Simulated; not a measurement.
Run report: WH₆O₂, molecular dynamics (part 1 of 2)

System: WH₆O₂.
Method: RKS PBE/def2-SVP.

It belongs to a series of runs on one base structure; here: dynamics from the start. Figures and captions count atoms from 1; the log counts them from 0 in places.

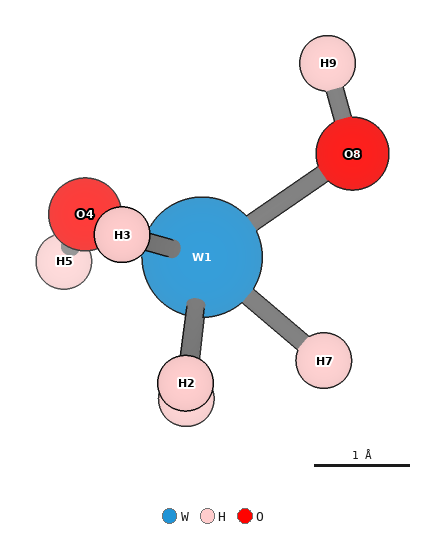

*The starting structure (ball-and-stick view, seen at a tilt; atoms are numbered from 1 in the order of the input). Sticks mark near contacts.*

Bond lengths as drawn: H–O 0.97 to 0.99 Å, H–W 1.68 to 1.71 Å and O–W 1.90 to 1.92 Å.

The input
```yaml
crystal:
  periodic: [false, false, false]
  atoms:
    - { symbol: W, position_ang: [0.152624, 0.290702, -0.286073] }
    - { symbol: H, position_ang: [0.249229, -0.707917, 1.088857] }
    - { symbol: H, position_ang: [1.650316, 0.182153, 0.531618] }
    - { symbol: O, position_ang: [-0.317406, 2.129293, -0.245721] }
    - { symbol: H, position_ang: [-1.166468, 2.539201, -0.000499] }
    - { symbol: H, position_ang: [-1.260479, 0.236843, 0.636455] }
    - { symbol: H, position_ang: [-0.75762, -1.123289, -0.303783] }
    - { symbol: O, position_ang: [0.378981, -0.428955, -2.054289] }
    - { symbol: H, position_ang: [0.964324, 0.171468, -2.573666] }
basis:
  gaussian: { orbitals: def2-SVP }
hamiltonian:
  xc: pbe
md:
  timestep: 0.5
  n_steps: 150
  ensemble: nve
  temperature: 500.0
  initial_velocities: maxwell_boltzmann
  seed: 511132
  masses: [{ species: H, mass: 10.0 }]
```

Run on 1 thread of Arm Neoverse V2, 24 GiB of memory available, shared host.

Launch command:
```bash
dft run input.yaml --threads 1 --pin off --max-ram 2048MiB --backend cpu --events-out ev --progress --plain --runs-dir out
```

Log
```
Engine: dft, aarch64-unknown-linux-gnu
Functional definition: PBE
  parameter kappa = 0.804
  parameter beta = 0.06672455060314922
  exchange = pbe_x(kappa = kappa, mu = beta*pi^2/3)
  correlation = pbe_c(beta = beta)
941 factors; their error is unknown
mean field evaluation 1: about -6001.7190 eV, gradient 7.2e1 eV
mean field evaluation 2: about -5899.6480 eV, gradient 2.2e2 eV
mean field evaluation 4: about -6010.0434 eV, gradient 2.2e1 eV
mean field evaluation 8: about -6011.2478 eV, gradient 4.7e-1 eV
mean field evaluation 16: about -6011.2059 eV, gradient 6.3e-4 eV
mean field -6011.20587564 eV, -220.9077413879 hartree, gradient 4.3e-5 eV, S^2 0.000000; 0 other end points of the search recorded, 0 dependent functions left out
the calculation of the forces begins
reference -6011.20594068 eV, -220.9077437782 hartree; 18, 18 occupied and 72, 72 virtual orbitals, 941 factors
md step     0: t =     0.00 fs  T =   500.0 K  F+E_penalty+E_count = -6011.20587564 eV  E_kin = 0.452410 eV  conserved = -6010.75346564 eV  (30 SCF iters)
these checks for a lower state are left out or cut short: starts, cluster_reference, orbital_swaps, neighbouring_geometries, increment
941 factors; their error is unknown
mean field -6011.20380859 eV, -220.9076654252 hartree, gradient 1.9e-5 eV, S^2 0.000000; 0 other end points of the search recorded, 0 dependent functions left out
the calculation of the forces begins
reference -6011.20387365 eV, -220.9076678163 hartree; 18, 18 occupied and 72, 72 virtual orbitals, 941 factors
md step     1: t =     0.50 fs  T =   497.7 K  F+E_penalty+E_count = -6011.20380859 eV  E_kin = 0.450363 eV  conserved = -6010.75344576 eV  (32 SCF iters)
[... from here on the SCF iterations and repeated set-up lines of each step are left out, up to the last step ...]
md step     2: t =     1.00 fs  T =   491.3 K  F+E_penalty+E_count = -6011.19792363 eV  E_kin = 0.444507 eV  conserved = -6010.75341624 eV  (33 SCF iters)
md step     3: t =     1.50 fs  T =   481.0 K  F+E_penalty+E_count = -6011.18863903 eV  E_kin = 0.435259 eV  conserved = -6010.75338020 eV  (33 SCF iters)
md step     4: t =     2.00 fs  T =   467.7 K  F+E_penalty+E_count = -6011.17648486 eV  E_kin = 0.423145 eV  conserved = -6010.75334011 eV  (33 SCF iters)
md step     5: t =     2.50 fs  T =   451.8 K  F+E_penalty+E_count = -6011.16206150 eV  E_kin = 0.408763 eV  conserved = -6010.75329861 eV  (33 SCF iters)
md step     6: t =     3.00 fs  T =   434.1 K  F+E_penalty+E_count = -6011.14600078 eV  E_kin = 0.392743 eV  conserved = -6010.75325756 eV  (33 SCF iters)
md step     7: t =     3.50 fs  T =   415.2 K  F+E_penalty+E_count = -6011.12893419 eV  E_kin = 0.375716 eV  conserved = -6010.75321857 eV  (33 SCF iters)
md step     8: t =     4.00 fs  T =   396.0 K  F+E_penalty+E_count = -6011.11146664 eV  E_kin = 0.358284 eV  conserved = -6010.75318282 eV  (32 SCF iters)
md step     9: t =     4.50 fs  T =   376.9 K  F+E_penalty+E_count = -6011.09415604 eV  E_kin = 0.341005 eV  conserved = -6010.75315117 eV  (32 SCF iters)
md step    10: t =     5.00 fs  T =   358.5 K  F+E_penalty+E_count = -6011.07749812 eV  E_kin = 0.324374 eV  conserved = -6010.75312434 eV  (33 SCF iters)
md step    11: t =     5.50 fs  T =   341.3 K  F+E_penalty+E_count = -6011.06191502 eV  E_kin = 0.308812 eV  conserved = -6010.75310271 eV  (33 SCF iters)
md step    12: t =     6.00 fs  T =   325.7 K  F+E_penalty+E_count = -6011.04774752 eV  E_kin = 0.294661 eV  conserved = -6010.75308658 eV  (33 SCF iters)
md step    13: t =     6.50 fs  T =   311.9 K  F+E_penalty+E_count = -6011.03524953 eV  E_kin = 0.282173 eV  conserved = -6010.75307614 eV  (33 SCF iters)
md step    14: t =     7.00 fs  T =   300.1 K  F+E_penalty+E_count = -6011.02458461 eV  E_kin = 0.271513 eV  conserved = -6010.75307151 eV  (33 SCF iters)
md step    15: t =     7.50 fs  T =   290.4 K  F+E_penalty+E_count = -6011.01582394 eV  E_kin = 0.262751 eV  conserved = -6010.75307272 eV  (33 SCF iters)
md step    16: t =     8.00 fs  T =   282.8 K  F+E_penalty+E_count = -6011.00894570 eV  E_kin = 0.255866 eV  conserved = -6010.75307976 eV  (33 SCF iters)
md step    17: t =     8.50 fs  T =   277.1 K  F+E_penalty+E_count = -6011.00383600 eV  E_kin = 0.250744 eV  conserved = -6010.75309243 eV  (33 SCF iters)
md step    18: t =     9.00 fs  T =   273.2 K  F+E_penalty+E_count = -6011.00029179 eV  E_kin = 0.247181 eV  conserved = -6010.75311058 eV  (31 SCF iters)
md step    19: t =     9.50 fs  T =   270.7 K  F+E_penalty+E_count = -6010.99802586 eV  E_kin = 0.244892 eV  conserved = -6010.75313367 eV  (33 SCF iters)
md step    20: t =    10.00 fs  T =   269.1 K  F+E_penalty+E_count = -6010.99667553 eV  E_kin = 0.243515 eV  conserved = -6010.75316100 eV  (33 SCF iters)
md step    21: t =    10.50 fs  T =   268.1 K  F+E_penalty+E_count = -6010.99581525 eV  E_kin = 0.242624 eV  conserved = -6010.75319152 eV  (32 SCF iters)
md step    22: t =    11.00 fs  T =   267.2 K  F+E_penalty+E_count = -6010.99497444 eV  E_kin = 0.241751 eV  conserved = -6010.75322381 eV  (33 SCF iters)
md step    23: t =    11.50 fs  T =   265.7 K  F+E_penalty+E_count = -6010.99366132 eV  E_kin = 0.240405 eV  conserved = -6010.75325595 eV  (32 SCF iters)
md step    24: t =    12.00 fs  T =   263.2 K  F+E_penalty+E_count = -6010.99139326 eV  E_kin = 0.238108 eV  conserved = -6010.75328571 eV  (32 SCF iters)
md step    25: t =    12.50 fs  T =   259.1 K  F+E_penalty+E_count = -6010.98773338 eV  E_kin = 0.234423 eV  conserved = -6010.75331049 eV  (32 SCF iters)
md step    26: t =    13.00 fs  T =   253.1 K  F+E_penalty+E_count = -6010.98233181 eV  E_kin = 0.229005 eV  conserved = -6010.75332726 eV  (33 SCF iters)
md step    27: t =    13.50 fs  T =   245.0 K  F+E_penalty+E_count = -6010.97497021 eV  E_kin = 0.221637 eV  conserved = -6010.75333331 eV  (33 SCF iters)
md step    28: t =    14.00 fs  T =   234.6 K  F+E_penalty+E_count = -6010.96560356 eV  E_kin = 0.212277 eV  conserved = -6010.75332630 eV  (34 SCF iters)
md step    29: t =    14.50 fs  T =   222.2 K  F+E_penalty+E_count = -6010.95439439 eV  E_kin = 0.201090 eV  conserved = -6010.75330482 eV  (34 SCF iters)
md step    30: t =    15.00 fs  T =   208.3 K  F+E_penalty+E_count = -6010.94173204 eV  E_kin = 0.188463 eV  conserved = -6010.75326895 eV  (34 SCF iters)
md step    31: t =    15.50 fs  T =   193.4 K  F+E_penalty+E_count = -6010.92822919 eV  E_kin = 0.175009 eV  conserved = -6010.75322034 eV  (34 SCF iters)
md step    32: t =    16.00 fs  T =   178.5 K  F+E_penalty+E_count = -6010.91469092 eV  E_kin = 0.161528 eV  conserved = -6010.75316287 eV  (34 SCF iters)
md step    33: t =    16.50 fs  T =   164.6 K  F+E_penalty+E_count = -6010.90205235 eV  E_kin = 0.148950 eV  conserved = -6010.75310228 eV  (34 SCF iters)
md step    34: t =    17.00 fs  T =   152.8 K  F+E_penalty+E_count = -6010.89128878 eV  E_kin = 0.138243 eV  conserved = -6010.75304551 eV  (34 SCF iters)
md step    35: t =    17.50 fs  T =   144.0 K  F+E_penalty+E_count = -6010.88330721 eV  E_kin = 0.130307 eV  conserved = -6010.75299980 eV  (33 SCF iters)
md step    36: t =    18.00 fs  T =   139.1 K  F+E_penalty+E_count = -6010.87883420 eV  E_kin = 0.125863 eV  conserved = -6010.75297148 eV  (33 SCF iters)
md step    37: t =    18.50 fs  T =   138.5 K  F+E_penalty+E_count = -6010.87831829 eV  E_kin = 0.125353 eV  conserved = -6010.75296481 eV  (31 SCF iters)
md step    38: t =    19.00 fs  T =   142.4 K  F+E_penalty+E_count = -6010.88186477 eV  E_kin = 0.128884 eV  conserved = -6010.75298112 eV  (32 SCF iters)
md step    39: t =    19.50 fs  T =   150.5 K  F+E_penalty+E_count = -6010.88921513 eV  E_kin = 0.136197 eV  conserved = -6010.75301857 eV  (33 SCF iters)
md step    40: t =    20.00 fs  T =   162.1 K  F+E_penalty+E_count = -6010.89977551 eV  E_kin = 0.146703 eV  conserved = -6010.75307247 eV  (34 SCF iters)
md step    41: t =    20.50 fs  T =   176.3 K  F+E_penalty+E_count = -6010.91268845 eV  E_kin = 0.159552 eV  conserved = -6010.75313625 eV  (34 SCF iters)
md step    42: t =    21.00 fs  T =   192.0 K  F+E_penalty+E_count = -6010.92693439 eV  E_kin = 0.173732 eV  conserved = -6010.75320260 eV  (34 SCF iters)
md step    43: t =    21.50 fs  T =   208.0 K  F+E_penalty+E_count = -6010.94144489 eV  E_kin = 0.188180 eV  conserved = -6010.75326471 eV  (34 SCF iters)
md step    44: t =    22.00 fs  T =   223.1 K  F+E_penalty+E_count = -6010.95520950 eV  E_kin = 0.201892 eV  conserved = -6010.75331710 eV  (34 SCF iters)
md step    45: t =    22.50 fs  T =   236.5 K  F+E_penalty+E_count = -6010.96736252 eV  E_kin = 0.214006 eV  conserved = -6010.75335620 eV  (34 SCF iters)
md step    46: t =    23.00 fs  T =   247.4 K  F+E_penalty+E_count = -6010.97724102 eV  E_kin = 0.223861 eV  conserved = -6010.75338045 eV  (34 SCF iters)
md step    47: t =    23.50 fs  T =   255.3 K  F+E_penalty+E_count = -6010.98441252 eV  E_kin = 0.231022 eV  conserved = -6010.75339004 eV  (34 SCF iters)
md step    48: t =    24.00 fs  T =   260.0 K  F+E_penalty+E_count = -6010.98867529 eV  E_kin = 0.235289 eV  conserved = -6010.75338650 eV  (33 SCF iters)
md step    49: t =    24.50 fs  T =   261.6 K  F+E_penalty+E_count = -6010.99003760 eV  E_kin = 0.236665 eV  conserved = -6010.75337217 eV  (34 SCF iters)
md step    50: t =    25.00 fs  T =   260.1 K  F+E_penalty+E_count = -6010.98868308 eV  E_kin = 0.235333 eV  conserved = -6010.75334972 eV  (34 SCF iters)
md step    51: t =    25.50 fs  T =   256.0 K  F+E_penalty+E_count = -6010.98492968 eV  E_kin = 0.231608 eV  conserved = -6010.75332204 eV  (34 SCF iters)
md step    52: t =    26.00 fs  T =   249.7 K  F+E_penalty+E_count = -6010.97918699 eV  E_kin = 0.225895 eV  conserved = -6010.75329167 eV  (34 SCF iters)
md step    53: t =    26.50 fs  T =   241.7 K  F+E_penalty+E_count = -6010.97191672 eV  E_kin = 0.218656 eV  conserved = -6010.75326067 eV  (34 SCF iters)
md step    54: t =    27.00 fs  T =   232.5 K  F+E_penalty+E_count = -6010.96359876 eV  E_kin = 0.210368 eV  conserved = -6010.75323069 eV  (34 SCF iters)
md step    55: t =    27.50 fs  T =   222.7 K  F+E_penalty+E_count = -6010.95470332 eV  E_kin = 0.201500 eV  conserved = -6010.75320299 eV  (34 SCF iters)
md step    56: t =    28.00 fs  T =   212.7 K  F+E_penalty+E_count = -6010.94566948 eV  E_kin = 0.192491 eV  conserved = -6010.75317854 eV  (30 SCF iters)
md step    57: t =    28.50 fs  T =   203.1 K  F+E_penalty+E_count = -6010.93688951 eV  E_kin = 0.183732 eV  conserved = -6010.75315791 eV  (34 SCF iters)
md step    58: t =    29.00 fs  T =   194.0 K  F+E_penalty+E_count = -6010.92869814 eV  E_kin = 0.175557 eV  conserved = -6010.75314147 eV  (32 SCF iters)
md step    59: t =    29.50 fs  T =   185.9 K  F+E_penalty+E_count = -6010.92136566 eV  E_kin = 0.168236 eV  conserved = -6010.75312940 eV  (33 SCF iters)
md step    60: t =    30.00 fs  T =   179.0 K  F+E_penalty+E_count = -6010.91509391 eV  E_kin = 0.161972 eV  conserved = -6010.75312177 eV  (34 SCF iters)
md step    61: t =    30.50 fs  T =   173.4 K  F+E_penalty+E_count = -6010.91001414 eV  E_kin = 0.156896 eV  conserved = -6010.75311841 eV  (34 SCF iters)
md step    62: t =    31.00 fs  T =   169.2 K  F+E_penalty+E_count = -6010.90618714 eV  E_kin = 0.153068 eV  conserved = -6010.75311962 eV  (34 SCF iters)
md step    63: t =    31.50 fs  T =   166.3 K  F+E_penalty+E_count = -6010.90360256 eV  E_kin = 0.150477 eV  conserved = -6010.75312517 eV  (33 SCF iters)
md step    64: t =    32.00 fs  T =   164.7 K  F+E_penalty+E_count = -6010.90218088 eV  E_kin = 0.149046 eV  conserved = -6010.75313494 eV  (33 SCF iters)
md step    65: t =    32.50 fs  T =   164.3 K  F+E_penalty+E_count = -6010.90177526 eV  E_kin = 0.148626 eV  conserved = -6010.75314877 eV  (33 SCF iters)
md step    66: t =    33.00 fs  T =   164.7 K  F+E_penalty+E_count = -6010.90217497 eV  E_kin = 0.149009 eV  conserved = -6010.75316641 eV  (32 SCF iters)
md step    67: t =    33.50 fs  T =   165.7 K  F+E_penalty+E_count = -6010.90311048 eV  E_kin = 0.149923 eV  conserved = -6010.75318742 eV  (32 SCF iters)
md step    68: t =    34.00 fs  T =   166.9 K  F+E_penalty+E_count = -6010.90426130 eV  E_kin = 0.151050 eV  conserved = -6010.75321117 eV  (33 SCF iters)
md step    69: t =    34.50 fs  T =   168.0 K  F+E_penalty+E_count = -6010.90526723 eV  E_kin = 0.152030 eV  conserved = -6010.75323674 eV  (33 SCF iters)
md step    70: t =    35.00 fs  T =   168.5 K  F+E_penalty+E_count = -6010.90574436 eV  E_kin = 0.152481 eV  conserved = -6010.75326288 eV  (33 SCF iters)
md step    71: t =    35.50 fs  T =   168.0 K  F+E_penalty+E_count = -6010.90530624 eV  E_kin = 0.152018 eV  conserved = -6010.75328787 eV  (33 SCF iters)
md step    72: t =    36.00 fs  T =   166.1 K  F+E_penalty+E_count = -6010.90359141 eV  E_kin = 0.150282 eV  conserved = -6010.75330965 eV  (33 SCF iters)
md step    73: t =    36.50 fs  T =   162.4 K  F+E_penalty+E_count = -6010.90029655 eV  E_kin = 0.146971 eV  conserved = -6010.75332588 eV  (33 SCF iters)
md step    74: t =    37.00 fs  T =   156.8 K  F+E_penalty+E_count = -6010.89521405 eV  E_kin = 0.141880 eV  conserved = -6010.75333384 eV  (33 SCF iters)
md step    75: t =    37.50 fs  T =   149.1 K  F+E_penalty+E_count = -6010.88827221 eV  E_kin = 0.134941 eV  conserved = -6010.75333097 eV  (31 SCF iters)
md step    76: t =    38.00 fs  T =   139.5 K  F+E_penalty+E_count = -6010.87957298 eV  E_kin = 0.126258 eV  conserved = -6010.75331531 eV  (33 SCF iters)
md step    77: t =    38.50 fs  T =   128.4 K  F+E_penalty+E_count = -6010.86942124 eV  E_kin = 0.116135 eV  conserved = -6010.75328575 eV  (33 SCF iters)
md step    78: t =    39.00 fs  T =   116.2 K  F+E_penalty+E_count = -6010.85833910 eV  E_kin = 0.105096 eV  conserved = -6010.75324262 eV  (33 SCF iters)
md step    79: t =    39.50 fs  T =   103.7 K  F+E_penalty+E_count = -6010.84705740 eV  E_kin = 0.093869 eV  conserved = -6010.75318807 eV  (32 SCF iters)
md step    80: t =    40.00 fs  T =    92.1 K  F+E_penalty+E_count = -6010.83647887 eV  E_kin = 0.083353 eV  conserved = -6010.75312626 eV  (34 SCF iters)
md step    81: t =    40.50 fs  T =    82.4 K  F+E_penalty+E_count = -6010.82761074 eV  E_kin = 0.074548 eV  conserved = -6010.75306319 eV  (34 SCF iters)
md step    82: t =    41.00 fs  T =    75.7 K  F+E_penalty+E_count = -6010.82147013 eV  E_kin = 0.068464 eV  conserved = -6010.75300602 eV  (33 SCF iters)
md step    83: t =    41.50 fs  T =    73.0 K  F+E_penalty+E_count = -6010.81897211 eV  E_kin = 0.066010 eV  conserved = -6010.75296210 eV  (33 SCF iters)
md step    84: t =    42.00 fs  T =    75.0 K  F+E_penalty+E_count = -6010.82081590 eV  E_kin = 0.067878 eV  conserved = -6010.75293770 eV  (33 SCF iters)
md step    85: t =    42.50 fs  T =    82.3 K  F+E_penalty+E_count = -6010.82738815 eV  E_kin = 0.074451 eV  conserved = -6010.75293677 eV  (33 SCF iters)
md step    86: t =    43.00 fs  T =    94.8 K  F+E_penalty+E_count = -6010.83870140 eV  E_kin = 0.085741 eV  conserved = -6010.75296044 eV  (32 SCF iters)
md step    87: t =    43.50 fs  T =   112.0 K  F+E_penalty+E_count = -6010.85437907 eV  E_kin = 0.101373 eV  conserved = -6010.75300632 eV  (33 SCF iters)
md step    88: t =    44.00 fs  T =   133.3 K  F+E_penalty+E_count = -6010.87369168 eV  E_kin = 0.120623 eV  conserved = -6010.75306911 eV  (33 SCF iters)
md step    89: t =    44.50 fs  T =   157.5 K  F+E_penalty+E_count = -6010.89563725 eV  E_kin = 0.142495 eV  conserved = -6010.75314176 eV  (32 SCF iters)
md step    90: t =    45.00 fs  T =   183.3 K  F+E_penalty+E_count = -6010.91905078 eV  E_kin = 0.165834 eV  conserved = -6010.75321648 eV  (33 SCF iters)
md step    91: t =    45.50 fs  T =   209.4 K  F+E_penalty+E_count = -6010.94272481 eV  E_kin = 0.189439 eV  conserved = -6010.75328612 eV  (32 SCF iters)
md step    92: t =    46.00 fs  T =   234.5 K  F+E_penalty+E_count = -6010.96552179 eV  E_kin = 0.212177 eV  conserved = -6010.75334494 eV  (33 SCF iters)
md step    93: t =    46.50 fs  T =   257.6 K  F+E_penalty+E_count = -6010.98646472 eV  E_kin = 0.233075 eV  conserved = -6010.75338932 eV  (33 SCF iters)
md step    94: t =    47.00 fs  T =   277.8 K  F+E_penalty+E_count = -6011.00479716 eV  E_kin = 0.251380 eV  conserved = -6010.75341751 eV  (30 SCF iters)
md step    95: t =    47.50 fs  T =   294.6 K  F+E_penalty+E_count = -6011.02001232 eV  E_kin = 0.266582 eV  conserved = -6010.75342989 eV  (33 SCF iters)
md step    96: t =    48.00 fs  T =   307.7 K  F+E_penalty+E_count = -6011.03185279 eV  E_kin = 0.278425 eV  conserved = -6010.75342793 eV  (33 SCF iters)
md step    97: t =    48.50 fs  T =   317.1 K  F+E_penalty+E_count = -6011.04028960 eV  E_kin = 0.286875 eV  conserved = -6010.75341413 eV  (33 SCF iters)
md step    98: t =    49.00 fs  T =   322.8 K  F+E_penalty+E_count = -6011.04548619 eV  E_kin = 0.292095 eV  conserved = -6010.75339107 eV  (33 SCF iters)
md step    99: t =    49.50 fs  T =   325.4 K  F+E_penalty+E_count = -6011.04775665 eV  E_kin = 0.294395 eV  conserved = -6010.75336184 eV  (33 SCF iters)
md step   100: t =    50.00 fs  T =   325.1 K  F+E_penalty+E_count = -6011.04752097 eV  E_kin = 0.294192 eV  conserved = -6010.75332899 eV  (33 SCF iters)
md step   101: t =    50.50 fs  T =   322.7 K  F+E_penalty+E_count = -6011.04526438 eV  E_kin = 0.291970 eV  conserved = -6010.75329476 eV  (33 SCF iters)
md step   102: t =    51.00 fs  T =   318.6 K  F+E_penalty+E_count = -6011.04150119 eV  E_kin = 0.288240 eV  conserved = -6010.75326101 eV  (33 SCF iters)
md step   103: t =    51.50 fs  T =   313.3 K  F+E_penalty+E_count = -6011.03674487 eV  E_kin = 0.283516 eV  conserved = -6010.75322924 eV  (33 SCF iters)
md step   104: t =    52.00 fs  T =   307.6 K  F+E_penalty+E_count = -6011.03148393 eV  E_kin = 0.278284 eV  conserved = -6010.75320035 eV  (33 SCF iters)
md step   105: t =    52.50 fs  T =   301.7 K  F+E_penalty+E_count = -6011.02616432 eV  E_kin = 0.272989 eV  conserved = -6010.75317520 eV  (33 SCF iters)
md step   106: t =    53.00 fs  T =   296.2 K  F+E_penalty+E_count = -6011.02117562 eV  E_kin = 0.268021 eV  conserved = -6010.75315431 eV  (33 SCF iters)
md step   107: t =    53.50 fs  T =   291.4 K  F+E_penalty+E_count = -6011.01684152 eV  E_kin = 0.263703 eV  conserved = -6010.75313803 eV  (33 SCF iters)
md step   108: t =    54.00 fs  T =   287.7 K  F+E_penalty+E_count = -6011.01341322 eV  E_kin = 0.260287 eV  conserved = -6010.75312664 eV  (33 SCF iters)
md step   109: t =    54.50 fs  T =   285.1 K  F+E_penalty+E_count = -6011.01106479 eV  E_kin = 0.257945 eV  conserved = -6010.75312028 eV  (33 SCF iters)
md step   110: t =    55.00 fs  T =   283.8 K  F+E_penalty+E_count = -6011.00989040 eV  E_kin = 0.256771 eV  conserved = -6010.75311904 eV  (33 SCF iters)
md step   111: t =    55.50 fs  T =   283.8 K  F+E_penalty+E_count = -6011.00990279 eV  E_kin = 0.256780 eV  conserved = -6010.75312295 eV  (33 SCF iters)
md step   112: t =    56.00 fs  T =   285.0 K  F+E_penalty+E_count = -6011.01103307 eV  E_kin = 0.257901 eV  conserved = -6010.75313195 eV  (33 SCF iters)
md step   113: t =    56.50 fs  T =   287.3 K  F+E_penalty+E_count = -6011.01313193 eV  E_kin = 0.259986 eV  conserved = -6010.75314583 eV  (31 SCF iters)
```

Timing: the PBE/def2-SVP dynamics run behind this (9 atoms in its input) took 6.8 min (wall time) on one thread of Arm Neoverse V2. The machine was shared with other jobs. The program was a development build.
